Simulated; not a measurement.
**Run report: InGaP₂, Wannier-function calculation**

The run: Wannier-function calculation of InGaP₂ (4 atoms in the cell). Method and program: maximally localised Wannier functions of PBE bands, plane waves, PAW, no spin polarisation.

The structure was built on a prototype by a generator; it need not be a known phase. The geometry comes from this level: r2SCAN. It belongs to a series of runs on one base structure; here: anion s p. Figures and captions count atoms from 1; the log counts them from 0 in places.

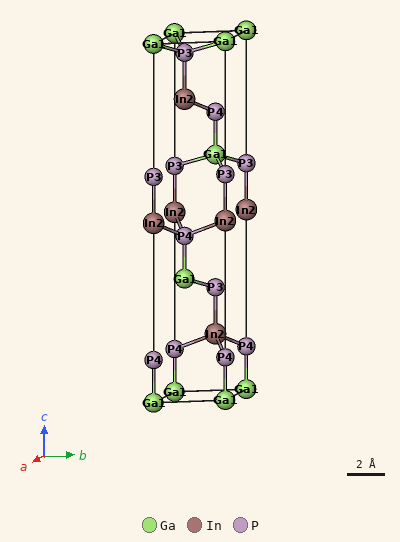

*The structure (ball-and-stick view of the cell 3 times as large as that of the calculation, set on its symmetry axes, seen slightly off an axis; atoms are numbered from 1 in the order of the input). An atom can appear more than once, as a periodic image.*

**Input file**
```yaml
crystal:
  lattice:
    - [2.0074136418, 1.1589808065, 6.5849268861]
    - [-2.0074136418, 1.1589808065, 6.5849268861]
    - [0.0, -2.317961613, 6.5849268861]
  atoms:
    - { symbol: Ga, position: [0.9997784782, -0.0002215218, -0.0002215218] }
    - { symbol: In, position: [0.499419487, 0.499419487, 0.499419487] }
    - { symbol: P, position: [0.3701244854, 0.3701244854, 0.3701244854] }
    - { symbol: P, position: [0.8806775494, 0.8806775494, 0.8806775494] }
kpoints:
  mp_grid: { grid: [6, 6, 6] }
  band_path:
    path:
      - [[0.0, 0.0, 0.0], [-0.5, -0.5, -0.5], [-0.5, -0.1873185334084, -0.8126814665916]]
      - [[-0.1873185334084, 0.1873185334084, -0.5], [2.998510766108e-16, 2.998510766108e-16, -0.5], [0.0, 0.0, 0.0], [2.559795724977e-16, 0.3436592667042, -0.3436592667042]]
      - [[-0.3436592667042, 2.800374679989e-16, -0.6563407332958], [-0.5, 1.527718890905e-16, -0.5], [0.0, 0.0, 0.0]]
    npoints: 10
hamiltonian:
  xc: pbe
scf:
  occupations: { method: fixed }
  n_extra_bands: 6
output:
  forces: false
  stress: false
  eigenvalues: true
  wannier:
    kmesh: [6, 6, 6]
    projections: [{ species: P, l: s, shell: 3 }, { species: P, l: p, shell: 3 }]
    minimise: true
    write_hr: true
    conv_tol: 1.0e-08
    max_iter: 3000
  write_density: true
  write_potential: true
  elf: true
  volumetric_format: npy
```

**File wannier.win**
```
! dft wannier90 interface
! projections by site (counted from 0) and shell: 2 3S, 3 3S, 2 3P, 3 3P
! states of the run's bands (counted from 1): 11-18
! their least projectability: 0.7005
num_bands = 8
num_wann  = 8
num_iter  = 2000
conv_tol = 1e-8
conv_window = 5
guiding_centres = true
ws_search_size = 3 2 2
write_hr = true

begin unit_cell_cart
Ang
        2.007413641827577       1.1589808064840785             6.5849268861
       -2.007413641827577       1.1589808064840785             6.5849268861
                      0.0       -2.317961612968157             6.5849268861
end unit_cell_cart

begin atoms_frac
Ga              0.9997784782            -0.0002215218            -0.0002215218
In               0.499419487              0.499419487              0.499419487
P               0.3701244854             0.3701244854             0.3701244854
P               0.8806775494             0.8806775494             0.8806775494
end atoms_frac

mp_grid = 6 6 6
```

Machine: 4 threads of Arm Neoverse V2, 24 GiB of memory available, shared host.

Launch command:
```bash
dft run input.yaml --threads 4 --pin off --max-ram 3686MiB --backend cpu --events-out ev --progress --plain --runs-dir out
```

**Log**
```
basis.fft_grid_basis auto: the FFT boxes are laid along the combinations [[1, -1, 0], [0, 1, 0], [0, -1, 1]] of the cell's own vectors, 4.015, 6.981 and 4.015 Å long. The dense box has 27×48×27 points. Along the cell's own vectors, as sized, it would have 48×48×48, 3.16 times as many. Of the 6 symmetry operations that the crystal satisfies within crystal.symmetry.tolerance (time reversal apart; of a slab, those that keep its plane) the dense box along the cell's own vectors carries 6, and the one as laid loses 4 of those. basis.fft_grid_basis: typed keeps the cell's own vectors: state it where this run's energies or levels are differenced outside the engine with another run's, or held beside a run that keeps those vectors. Those combinations have planes normal to reciprocal vector 3, as the cell's own vectors have. Each planar average written beside output.write_density, output.write_potential has a row for each plane of the box: 27. The volumetric files lie along those combinations, not along the cell's own vectors: a cube or XSF file states them, and fields.json those of NumPy files.
scf.n_extra_bands = 6 over 18 filled bands (N_el = 36.0): the run solves 24 bands
Engine: dft, aarch64-unknown-linux-gnu
Pseudopotentials: kind: paw
Pseudopotential: Ga, paw, valence charge 13, recommended cutoff 420 eV (normal), Ga.paw
Pseudopotential: In, paw, valence charge 13, recommended cutoff 420 eV (normal), In.paw
Pseudopotential: P, paw, valence charge 5, recommended cutoff 420 eV (normal), P.paw
Functional definition: PBE
  parameter kappa = 0.804
  parameter beta = 0.06672455060314922
  exchange = pbe_x(kappa = kappa, mu = beta*pi^2/3)
  correlation = pbe_c(beta = beta)
Crystal: 4 atoms, lattice volume = 91.921 Å³
Basis set: ecut = 420 eV, 1781 PW (Γ), FFT grids on a1−a2, a2, −a2+a3
Bands: 24, of which v1, the nominal top of the filled ones, is band 18 counted from 1 (17 counted from 0)
Symmetry: 6 space group operations
Space group: R3m (ITA 160), of the structure as read, at distance tolerance 4.5e-5 Å
k-points: 32 of 216 (time reversal used)
Non-local potential: Ga, projectors of the file, l = 0: 2, l = 1: 2, l = 2: 3, l = 3: 1
Non-local potential: In, projectors of the file, l = 0: 2, l = 1: 2, l = 2: 2, l = 3: 2
Non-local potential: P, projectors of the file, l = 0: 2, l = 1: 2, l = 2: 2
PAW form: soft (Blöchl's): semilocal exchange-correlation on the pseudo side does not see the compensation charge
PAW one-centre angular grid: Ga, 590 points (default); XC on 64 Gauss nodes
PAW one-centre angular grid: In, 590 points (default); XC on 64 Gauss nodes
PAW one-centre angular grid: P, 110 points (default); XC on 64 Gauss nodes
Initial density: superposition of atomic densities (neutral atoms: chi_scale 0, normalization atom), corrected by the library's trained network
Initial wavefunctions: pseudopotential atomic-orbital guess
Functional: x = pbe(κ = 0.804, μ = 0.2195149727645171), c = pbe(β = 0.06672455060314922)
SCF iter   1: F=—  HF=-10893.397134 eV  |F-HF|=—  |Δ(HF+E_count)|=         —  Δρ=1.64e-3  dr2=5.78e-3  ethr=1.77e-3  ⟨swp⟩=5.2  Hψ=3171  notcnv=0  defer=119
preconditioner: auto → Resta (q_TF=auto, 2.334 Å⁻¹)  ε∞=3.6  [insulator: Δε(μ)=0.711 eV  Ē_g=14.292 eV  n_scr=22 (ndim 8)  ℏωp=23.2 eV  f_vac=0.017  ε∞_Penn≈3.6]
SCF iter   2: F=—  HF=-10893.392465 eV  |F-HF|=—  |Δ(HF+E_count)|=   4.67e-3  Δρ=9.40e-4  dr2=1.11e-3  ethr=1.61e-5  ⟨swp⟩=2.9  Hψ=1706  notcnv=0  defer=128
SCF iter   3: F=—  HF=-10893.392280 eV  |F-HF|=—  |Δ(HF+E_count)|=   1.85e-4  Δρ=3.93e-4  dr2=2.50e-4  ethr=3.07e-6  ⟨swp⟩=2.0  Hψ=1368  notcnv=0  defer=128
SCF iter   4: F=—  HF=-10893.392313 eV  |F-HF|=—  |Δ(HF+E_count)|=   3.31e-5  Δρ=1.69e-4  dr2=3.92e-5  ethr=6.95e-7  ⟨swp⟩=2.0  Hψ=1316  notcnv=0  defer=126
SCF iter   5: F=—  HF=-10893.392331 eV  |F-HF|=—  |Δ(HF+E_count)|=   1.85e-5  Δρ=7.23e-5  dr2=6.85e-6  ethr=1.09e-7  ⟨swp⟩=2.2  Hψ=1233  notcnv=0  defer=122
SCF iter   6: F=—  HF=-10893.392340 eV  |F-HF|=—  |Δ(HF+E_count)|=   9.18e-6  Δρ=2.19e-5  dr2=6.52e-7  ethr=1.90e-8  ⟨swp⟩=2.0  Hψ=1300  notcnv=0  defer=123
SCF iter   7: F=-10893.392342 eV  HF=-10893.392341 eV  |F-HF|=1.77e-8  |Δ(HF+E_count)|=   1.05e-6  Δρ=6.42e-6  dr2=5.15e-8  ethr=2.78e-10  ⟨swp⟩=8.8  Hψ=4730  notcnv=0
SCF 1 converged in 7 iterations: F = -10893.392342 eV  dr2 = 5.15e-8
  greatest PAW one-centre occupation: 0.994 electrons in one spin orbital (limit 2), on the Ga atom at site 0 (counted from 0), in its partial waves of l = 2
```

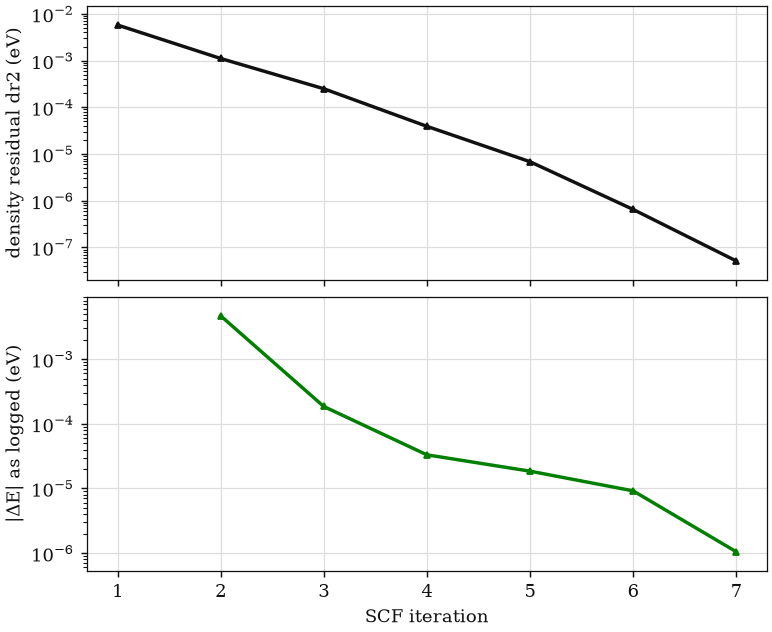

*Convergence of the self-consistent field: density residual dr2 and size of the energy change against the SCF iteration.*

The residual falls at every step.

```
NSCF: frozen V_eff on 73 k-points
NSCF: frozen V_eff on 34 k-points
the Wannier pass solved 34 of the 216 points of its mesh, and has the states at the others by symmetry: states obtained by the crystal's operations at points that were solved too leave a residual of 1.66e-13 eV (read by the count's bands and the next), within 5.56e-6 eV
SCF converged after 7 iterations
Free energy (F): -10893.392342 eV
Harris-Foulkes:  -10893.392341 eV  (|F-HF|=1.77e-8)
Internal energy: -10893.392342 eV  (E = F + TS)
E sigma→0 (E₀):  -10893.392342 eV
Fermi energy:    6.999201 eV
--- Per-component energies (eV) ---
  E_band       = -114.875625
  E_kinetic    = 499.207778
  E_local      = -3630.659864  (includes V_loc(G=0)·N_el)
  E_nonlocal   = 860.528890
  E_hartree    = 1583.322955
  E_xc         = -406.911393
  E_vxc        = -278.290159  (∫ρ·V_xc dr)
  E_paw        = -7284.100324  (= ΣΔE_a)
  E_vpaw       = -732.312960  (= ΣTr[D̂ρ^β])
  E_aug_tail   = -0.000080  (compensation charges beyond the density's cutoff)
  E_ewald      = -2514.780303
  E_smearing   = -0.000000  (= −TS)
  E_closure    = 0.000000  (closes the sum)
  Σ components = -10893.392342   (vs F -10893.392342, Δ=0.00e0)
--- Band table (eV; the first three rows and the last of 32) ---
  k-point 0: bands = ["-7.7541", "-7.6888", "-7.6888", "-7.6256", "-7.6256", "-7.2818", "-7.2178", "-7.2178", "-7.0676", "-7.0676", "-5.0054", "-3.1313", "0.7482", "5.7819", "5.7819", "6.7862", "6.9992", "6.9992", "7.6812", "8.6997", "10.7917", "10.7917", "10.8612", "11.8068"]
  k-point 1: bands = ["-7.7517", "-7.6978", "-7.6819", "-7.6287", "-7.6245", "-7.2954", "-7.2176", "-7.1996", "-7.0783", "-7.0649", "-4.7035", "-2.9366", "0.9186", "4.2268", "5.1267", "5.4681", "6.3936", "6.4660", "9.0400", "9.7556", "10.5054", "11.3747", "11.5915", "11.8697"]
  k-point 2: bands = ["-7.7524", "-7.7110", "-7.6695", "-7.6344", "-7.6206", "-7.3460", "-7.1916", "-7.1700", "-7.0954", "-7.0520", "-3.8837", "-2.5584", "0.9759", "2.7626", "3.3052", "4.9852", "5.2524", "5.6812", "9.1356", "9.9973", "10.7359", "12.2978", "12.4691", "12.8602"]
  k-point 31: bands = ["-7.7514", "-7.6880", "-7.6880", "-7.6249", "-7.6249", "-7.2891", "-7.2192", "-7.2192", "-7.0681", "-7.0681", "-4.4456", "-4.1167", "3.0490", "3.3771", "5.9950", "5.9950", "6.6158", "6.6158", "8.2105", "9.4297", "11.2708", "11.2708", "11.8290", "12.0984"]
Wannier search: line search 1 of at most 3000: gauge-dependent spread (as the search counts it) 5.7181677 Å², largest recent change 1.7e0 Å² and fall left 5.7e-2 Å² against conv_tol 1.0e-8 Å², 0 stops escaped
```

**File rho_z.tsv**
```
# z_ang	rho[e/angstrom^3]
# format = dft-planar-average/11
# lattice	2.007413642	1.158980806	6.584926886
# lattice	-2.007413642	1.158980806	6.584926886
# lattice	0.000000000	-2.317961613	6.584926886
# sites	4
# site	31	2.007413642	1.158980806	6.580550772
# site	49	0.000000000	0.000000000	9.865922422
# site	15	0.000000000	0.000000000	7.311728025
# site	15	0.000000000	0.000000000	17.397591819
0.000000	7.858743e-1
0.258555	6.973083e-1
0.517110	5.085998e-1
0.775665	3.504038e-1
1.034221	2.672963e-1
1.292776	2.355162e-1
1.551331	2.270482e-1
1.809886	2.317073e-1
2.068441	2.521455e-1
2.326996	2.938890e-1
2.585552	3.575591e-1
2.844107	4.345975e-1
3.102662	5.072668e-1
3.361217	5.525818e-1
3.619772	5.530600e-1
3.878327	5.080871e-1
4.136882	4.349247e-1
4.395438	3.576287e-1
4.653993	2.943232e-1
4.912548	2.522320e-1
5.171103	2.294298e-1
5.429658	2.211485e-1
5.688213	2.267910e-1
5.946768	2.576604e-1
6.205324	3.415582e-1
6.463879	5.018932e-1
6.722434	6.937527e-1
```

**File v_z.tsv**
```
# z_ang	v_es[eV]	v_tot[eV]
# format = dft-planar-average/11
# xc	pbe
# density_cutoff_ev	1680
# datasets	Ga=:simpson_from_first_knot:soft	In=:simpson_from_first_knot:soft	P=:simpson_from_first_knot:soft
# lattice	2.007413642	1.158980806	6.584926886
# lattice	-2.007413642	1.158980806	6.584926886
# lattice	0.000000000	-2.317961613	6.584926886
# sites	4
# site	31	2.007413642	1.158980806	6.580550772
# site	49	0.000000000	0.000000000	9.865922422
# site	15	0.000000000	0.000000000	7.311728025
# site	15	0.000000000	0.000000000	17.397591819
0.000000	3.405045e0	-5.872338e0
0.258555	4.171861e0	-5.095171e0
0.517110	4.889961e0	-4.349555e0
0.775665	5.373927e0	-3.804706e0
1.034221	5.479167e0	-3.608079e0
1.292776	5.200941e0	-3.800515e0
1.551331	4.590974e0	-4.385184e0
1.809886	3.705521e0	-5.346287e0
2.068441	2.690654e0	-6.547343e0
2.326996	1.759229e0	-7.726091e0
2.585552	1.102139e0	-8.611324e0
2.844107	8.168467e-1	-9.055238e0
3.102662	9.420632e-1	-9.003941e0
3.361217	1.447263e0	-8.504681e0
3.619772	2.225034e0	-7.688059e0
3.878327	3.104024e0	-6.722318e0
4.136882	3.907329e0	-5.773928e0
4.395438	4.499911e0	-4.983928e0
4.653993	4.796269e0	-4.457859e0
4.912548	4.767474e0	-4.265027e0
5.171103	4.404281e0	-4.479211e0
5.429658	3.787023e0	-5.064722e0
5.688213	3.104201e0	-5.822437e0
5.946768	2.576277e0	-6.480775e0
6.205324	2.331769e0	-6.849138e0
6.463879	2.397891e0	-6.859362e0
6.722434	2.773405e0	-6.507616e0
```

**File wannier.spreads.toml**
```
omega_i_ang2 = 15.925158450624053
omega_d_ang2 = 0.015980997759461588
omega_od_ang2 = 1.1868842682134564
omega_total_ang2 = 17.12802371659697
least_projectability = 0.7004795519383591
b_vectors_match_mmn = true
n_iter = 24
converged = true
rejected_fitted_steps = 0

[[wannier]]
r = [-0.00000000013582880372760675, -0.8744089962199904, 7.037217587256552]
spread = 2.0490090133350805

[[wannier]]
r = [0.7572604040164536, 0.43720449803659545, 7.037217587198635]
spread = 2.049009013382296

[[wannier]]
r = [-0.7572604039772796, 0.43720449818301715, 7.0372175873762695]
spread = 2.0490090135591075

[[wannier]]
r = [0.000000000010185649851353559, -0.000000000006657308653582248, 18.281148787078866]
spread = 2.1620585059283144

[[wannier]]
r = [-0.0000000004908845725613137, -0.8404512585845881, 17.06115809030258]
spread = 2.1656159566306314

[[wannier]]
r = [0.7278521408224833, 0.4202256288767782, 17.06115809026974]
spread = 2.1656159567155555

[[wannier]]
r = [-0.7278521403352786, 0.4202256296919488, 17.061158090338143]
spread = 2.1656159568394173

[[wannier]]
r = [0.00000000009209798581055404, -0.00000000000952189916373936, 8.268490596079356]
spread = 2.3220903002092825

[[curvature_check]]
after_line_search = 13
omega_tilde_before_ang2 = 3.0042450471946354
krylov_steps = 23
lowest_ritz_value_ang2 = -3.805157918458686
residual_ang2 = 5.615011404500172e-16
settled = true
first_negative_step = 3
curvature_along_ang2 = -3.4259681015154984
angle_rad = 0.800033568286527
omega_tilde_after_ang2 = 1.7391627755064738
outcome = "escaped"

[[curvature_check]]
after_line_search = 24
omega_tilde_before_ang2 = 1.202865265972918
krylov_steps = 22
lowest_ritz_value_ang2 = 2.7710047908460305
residual_ang2 = 2.8950015544778716e-8
settled = true
outcome = "no-negative-curvature"
```

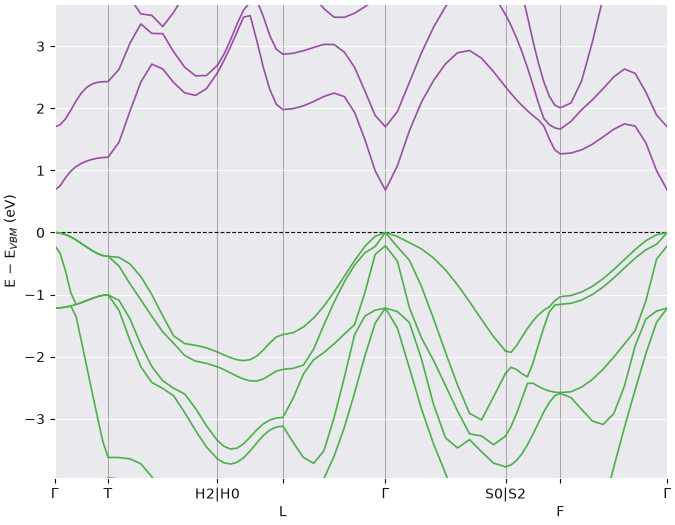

*Band structure along Γ–T–H2|H0–L–Γ–S0|S2–F–Γ, with energies from the valence-band top.*

There is a gap of 0.68 eV on this path, direct, at Γ.

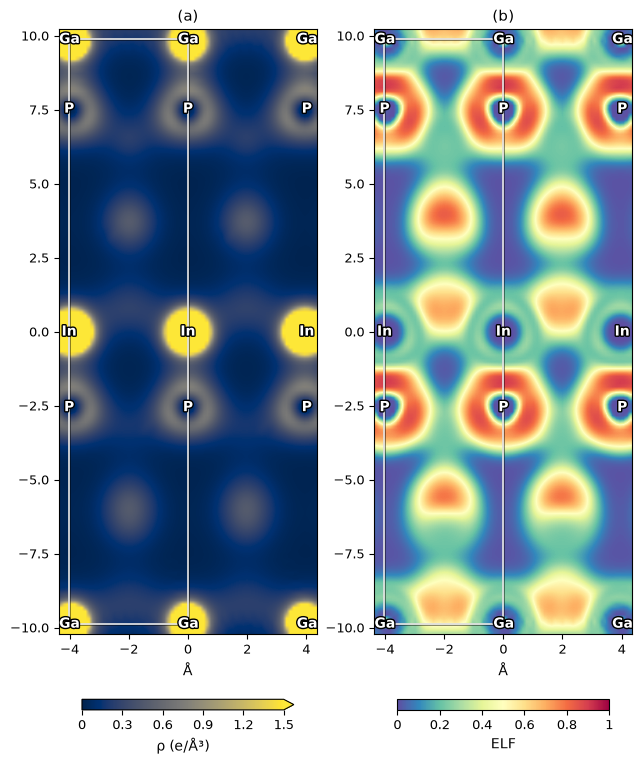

*(a) valence pseudo-density; (b) electron localisation function on the (010) plane of the conventional cell.*

Atoms in the plane: Ga, In and P. Ga–P (2.35 Å): the density is about 0.55 e/Å³ at the midpoint; the ELF is about 0.75 at the midpoint. In–P (2.55 Å): ρ at the midpoint is about 0.45 e/Å³; the ELF is about 0.55 at the midpoint. Away from the nuclei the density in this plane falls to 0.01 e/Å³ at its lowest. The strong features right at Ga lie inside the PAW spheres (semicore, d or f shells) and say nothing about bonding. In a PAW calculation such maps are meaningful between the atoms, not at the nuclei.

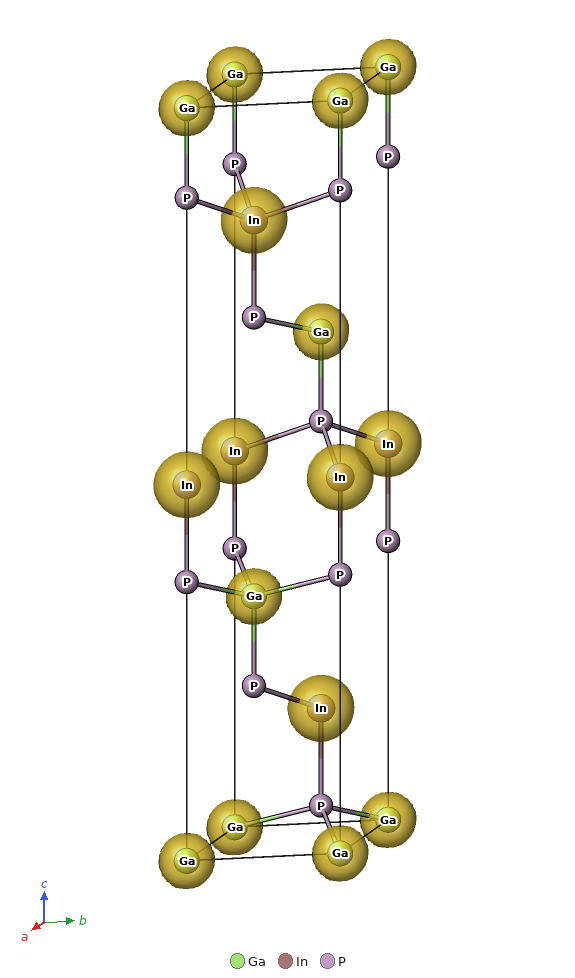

*Isosurface of the valence electron density at 1 e/Å³ (yellow), seen slightly off an axis. Sticks mark near contacts. The outline is the cell set on symmetry axes.*

At this value the density breaks into separate islands; it holds about 50 % of the electrons treated as valence (semicore included). It is pinched off along the Ga–P (2.35 Å), In–P (2.50 Å), Ga–P (2.43 Å) and In–P (2.55 Å) contacts. On the grid the lowest density along these lines, outside the cores, is 0.53 e/Å³ (Ga–P, 2.35 Å), 0.48 e/Å³ (In–P, 2.50 Å), 0.47 e/Å³ (Ga–P, 2.43 Å) and 0.45 e/Å³ (In–P, 2.55 Å).

**Key numbers**

| quantity | value |
| --- | --- |
| outcome | converged |
| space group (tolerance 0.01 Å) | R3m (160) |
| electrons treated | 36 |
| free energy | −10893.3923 eV |
| total spread of the Wannier functions | 17.128 Å² |
| Fermi energy | 6.999 eV |
| gap on the k-point mesh | 0.68 eV |
| wall time | 5.1 s (CPU time 19 s) |
| peak memory | 0.46 GiB |
